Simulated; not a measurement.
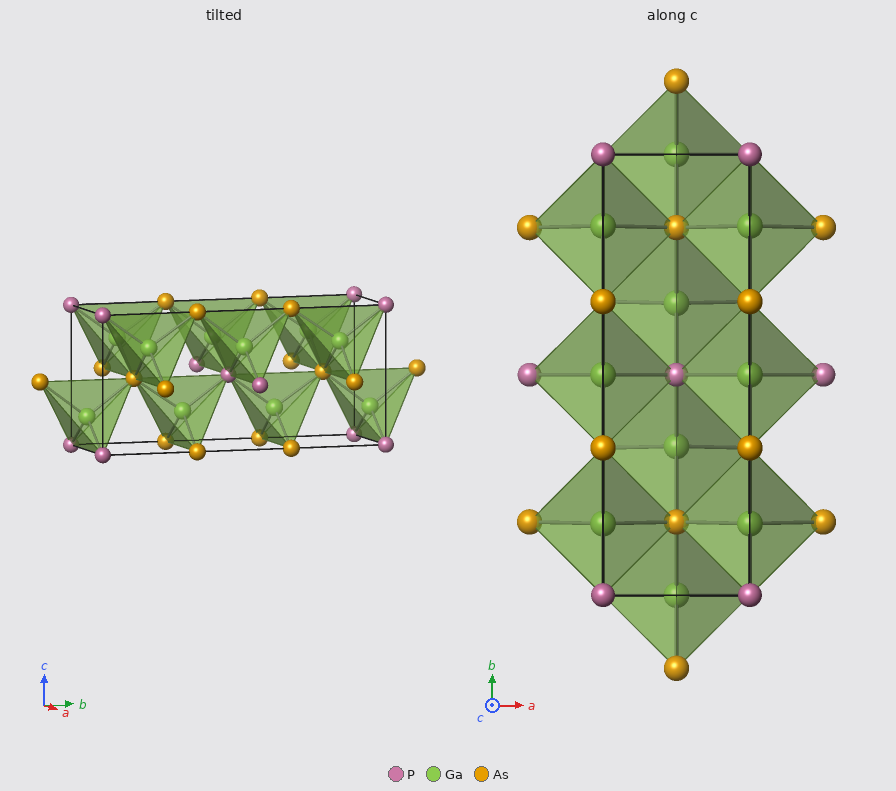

Shown here is a polyhedral view of the crystal, taken slightly off an axis and along the c axis. The conventional unit cell is outlined; an atom on or near a face, edge or corner is repeated at each equivalent position. Some neighbours outside the box are added.

Ga3As2P, space group Imm2 (No. 44), a = 3.955 Å, b = 11.865 Å, c = 5.593 Å, α = 90.00°, β = 90.00°, γ = 90.00°. Its origin is a structure type filled with these elements by a generator (whether the compound takes this form wasn't checked). Earlier steps of the study, as a rule a relaxation of our own, may have changed the cell and positions, so they can lie some per cent off the listed ones. It went into a calculation with the program.

This one geometry was computed with an electronic-structure code (DFT, plane waves, PAW) at five levels of theory: r2SCAN, HSE06, PBE, PBE with spin-orbit coupling and PBE0. It was relaxed beforehand with r2SCAN.

Which level gives the highest pressure at this volume, and what does that say about its equilibrium volume?

Highest: PBE (2.7 GPa) and PBE with spin-orbit coupling (2.7 GPa), which points to the largest equilibrium volume. Lowest, with the smallest volume: r2SCAN (0.0 GPa) and PBE0 (0.4 GPa). Levels within 0.5 GPa of each other can't be told apart.

How does the band gap change with the level of theory?

PBE with spin-orbit coupling: a gap of 0.80 eV, direct; PBE: a gap of 0.87 eV, direct; r2SCAN: a gap of 1.38 eV, direct; HSE06: a gap of 1.80 eV, direct; PBE0: a gap of 2.42 eV, direct.

Collect the results in a table.

| level | cutoff (eV) | k-mesh of the run's cell | gap (eV) | pressure (GPa) |
| --- | --- | --- | --- | --- |
| r2SCAN | 500 | 8×8×8 | 1.38 | 0.0 |
| HSE06 | 420 | 4×4×4 | 1.80 | 0.7 |
| PBE | 420 | 8×8×8 | 0.87 | 2.7 |
| PBE with spin-orbit coupling | 420 | 8×8×8 | 0.80 | 2.7 |
| PBE0 | 420 | 4×4×4 | 2.42 | 0.4 |

Gaps are taken on the k-mesh, the band path or extra points of each run.

Cost: 5 timed runs behind this (inputs of 6 atoms) took 24 s to 2.9 min of wall time each (median 2.3 min), on 4 threads of Arm Neoverse V1. For example: PBE band structure, 24 s; r2SCAN single point, 32 s; HSE06 single point, 2.9 min; PBE0 single point, 2.9 min. Launch command: `dft run input.yaml --threads 4 --pin off --max-ram 6451MiB --backend cpu --events-out ev --progress --plain --runs-dir out`. This isn't a like-for-like benchmark. The hosts were shared, so the times are rough. The program was a development build.
